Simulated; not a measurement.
**Single-point calculation, with input and output: As**

System: As (Fm-3m, 1 atom in the cell).
Method: DFT, LDA, all-electron datasets made for the crystal.

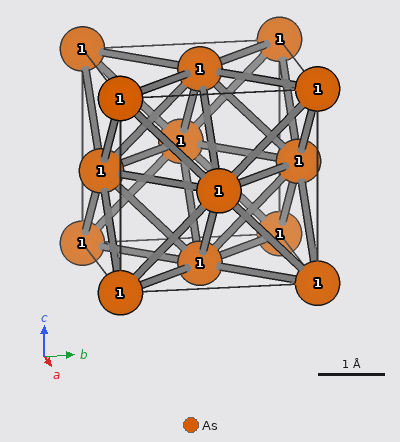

The input geometry (ball-and-stick view of the cell 4 times as large as that of the calculation, set on its symmetry axes, seen slightly off an axis; atoms are numbered from 1 in the order of the input). An atom can appear more than once, as a periodic image. Near neighbours in the periodic cell (some may lie outside the picture): As has 12 As at 2.17 Å.

What the run reported

- outcome: refused by the program
- space group (tolerance 0.01 Å): Fm-3m (225)
- hardware: 1 thread of Arm Neoverse V1, 112 GiB of memory available, shared host

This input holds a deliberate fault: an unknown element (`crystal.atoms[0].symbol`). The program refused the input: “YAML parse error: error: line 7 column 17: `ASx` is not an element symbol (H … Og, case-exact) --> <input>:7:17 | 5 | - [1.5367084764, 1.5367084764, 0.0] 6 | atoms: 7 | - { symbol: ASx, position: [0.0, 0.0, 0.0] } | ^ `ASx` is not an element symbol (H … Og, case-exact) 8 | kpoints: 9 | mp_grid: { grid: [17, 17, 17] } |”

Input
```yaml
crystal:
  lattice:
    - [0.0, 1.5367084764, 1.5367084764]
    - [1.5367084764, 0.0, 1.5367084764]
    - [1.5367084764, 1.5367084764, 0.0]
  atoms:
    - { symbol: ASx, position: [0.0, 0.0, 0.0] }
kpoints:
  mp_grid: { grid: [17, 17, 17] }
scf:
  occupations: { method: fermi_dirac, width: 0.1 }
  max_iter: 80
hamiltonian:
  xc: lda
  pseudopotentials: { kind: all_electron, datasets: crystal }
output:
  forces: true
  stress: true
  eigenvalues: true
```

Launch command:
```bash
dft run input.yaml --threads 1 --pin off --max-ram 2048MiB --backend cpu --events-out ev --progress --plain --runs-dir out
```

Log
```
Error: YAML parse error: error: line 7 column 17: `ASx` is not an element symbol (H … Og, case-exact)
 --> <input>:7:17
  |
5 |     - [1.5367084764, 1.5367084764, 0.0]
6 |   atoms:
7 |     - { symbol: ASx, position: [0.0, 0.0, 0.0] }
  |                 ^ `ASx` is not an element symbol (H … Og, case-exact)
8 | kpoints:
9 |   mp_grid: { grid: [17, 17, 17] }
  |
```

Timing: the run behind this lasted 0.03 s of wall time on one thread of Arm Neoverse V1. The machine was shared, so the time is rough. The program was a development build.
